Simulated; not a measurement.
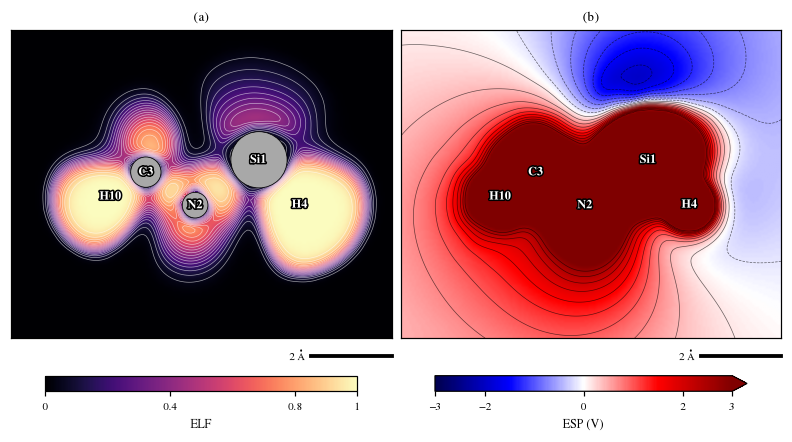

*CH7NOSi···H2. (a) electron localisation function; (b) electrostatic potential on the plane of atoms N2, Si1 and H4. Grey discs cover the atomic cores in the ELF map.*

The product side of a reaction path; geometry: PBE0-D4/def2-TZVP.

Theory: RKS PBE0-D4/def2-TZVPP.

```csv
atom,x (Å),y (Å),z (Å)
Si,-1.4113,0.7279,0.1302
N,-0.1857,-0.7771,-0.0518
C,0.8223,-0.5072,-1.0970
H,-2.2962,0.1033,1.1660
H,-2.0955,0.5606,-1.1932
O,-0.4944,1.9223,0.4381
H,0.2773,-0.8339,0.8534
H,1.6877,0.6547,2.1933
H,-0.6573,-1.6635,-0.2118
H,1.6031,-1.2681,-1.1001
H,0.3231,-0.4850,-2.0649
H,1.2423,0.4774,-0.8963
H,1.1845,1.0883,1.8341
```

> Describe what can be read from this map.

- Atoms in the plane: Si, N, C and H.
- C–N (1.48 Å): the ELF peaks at about 0.90 between the atoms; a covalent bond.
- Si–N (1.95 Å): the ELF peaks at about 0.95 between the atoms (a polar covalent bond).
- C–H (1.09 Å): the ELF climbs to about 1 towards the hydrogen, as it does in any bond to H; a covalent bond by its length.
- Outside the dense part of the complex the potential is most negative (−1.9 V) near O6, which lies off the plane.

Timing: the PBE0-D4/def2-TZVPP run behind this (13 atoms in its input) took 2.9 s on 4 threads of Arm Neoverse V1. Command: `dft run in.yaml --threads 4 --pin off --events-out ev --progress --plain --max-ram 9574MiB`. The host was shared with other jobs. The program was a development build.
